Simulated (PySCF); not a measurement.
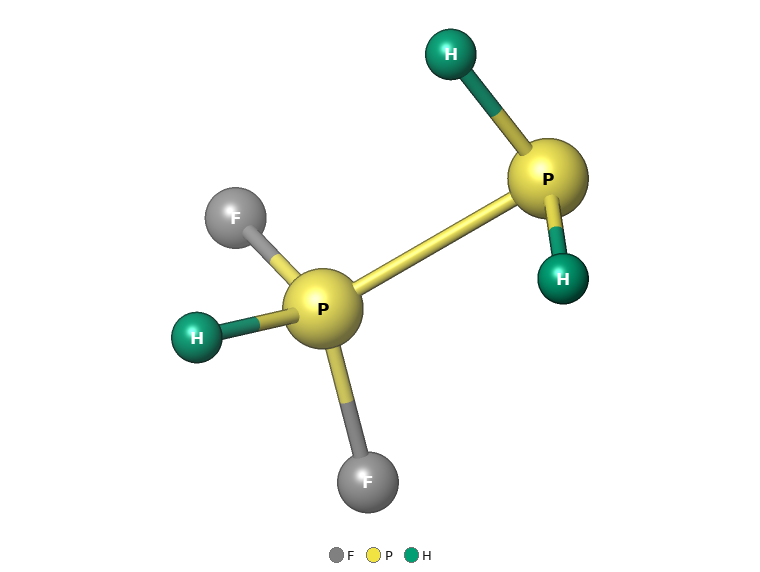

Depth is shown by fading: the farther an atom, the more it takes the colour of the background. Charge +1, singlet. The computed structure is the end point of a PBE0-D3(BJ)/def2-SVP optimisation. No frequency run is at hand to confirm it as a minimum.

Q: Which symmetry elements does this geometry have?

A: It has 1 mirror plane, so the point group is Cs. The group has 2 operations. The geometry is achiral, and symmetry allows a dipole moment.

Run time: the PBE0-D3(BJ)/def2-SVP geometry optimisation behind this (7 atoms in its input) needed 17 s (wall time) on one thread of Arm Neoverse V1, with a peak memory of 0.33 GiB. The host was shared, so the time is rough.
